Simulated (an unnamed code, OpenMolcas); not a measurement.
**CH5AsSi (SMILES C1[SiH2][AsH]1): methods side by side**

The species is CH5AsSi (8 atoms), meant as a singlet with charge 0. As SMILES, `C1[SiH2][AsH]1`. The coordinates come from a PBE0-D4/def2-TZVP relaxation.

Each level gives the HOMO–LUMO gap (eV). The values are calculated.

```json
{"level": "BLYP/def2-SVP", "kind": "GGA", "program": "OpenMolcas", "value (eV)": "4.93"}
{"level": "M06-L/def2-SVP", "kind": "meta-GGA", "program": "OpenMolcas", "value (eV)": "5.36"}
{"level": "TPSS/def2-SVP", "kind": "meta-GGA", "program": "OpenMolcas", "value (eV)": "5.19"}
{"level": "r2SCAN/def2-SVP", "kind": "meta-GGA", "program": "OpenMolcas", "value (eV)": "5.39"}
{"level": "B3LYP/def2-SVP", "kind": "global hybrid", "program": "OpenMolcas", "value (eV)": "6.38"}
{"level": "BHLYP/def2-SVP", "kind": "global hybrid", "program": "OpenMolcas", "value (eV)": "8.55"}
{"level": "PBE0/def2-SVP", "kind": "global hybrid", "program": "unnamed code", "value (eV)": "6.78", "CPU time": "19 s"}
{"level": "B2PLYP/def2-SVP", "kind": "double hybrid", "program": "OpenMolcas", "value (eV)": "8.76"}
```

All-electron rows without a relativistic Hamiltonian named are non-relativistic. The values span 4.93 to 8.76 eV. Orbital gaps aren't excitation energies, and those of double hybrids come from the SCF part alone; they tend to grow with the share of exact exchange. Times are those of the runs behind each value, whatever else they computed, on shared processors: orders of magnitude only.

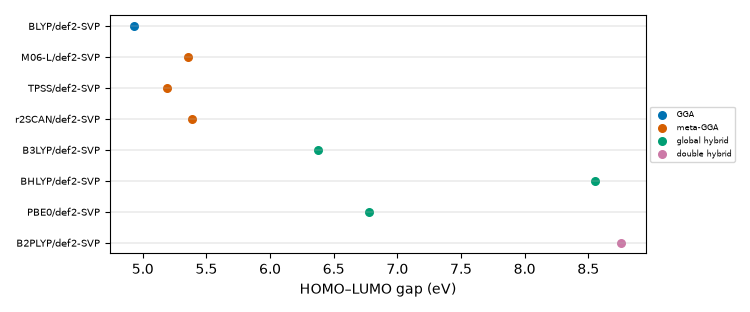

The values of the table, level by level.

Hardware used for the timed runs behind this: one thread of Intel Xeon Platinum 8259CL (Skylake/Cascade Lake). The hosts were shared with other jobs. The unnamed code was a development build.
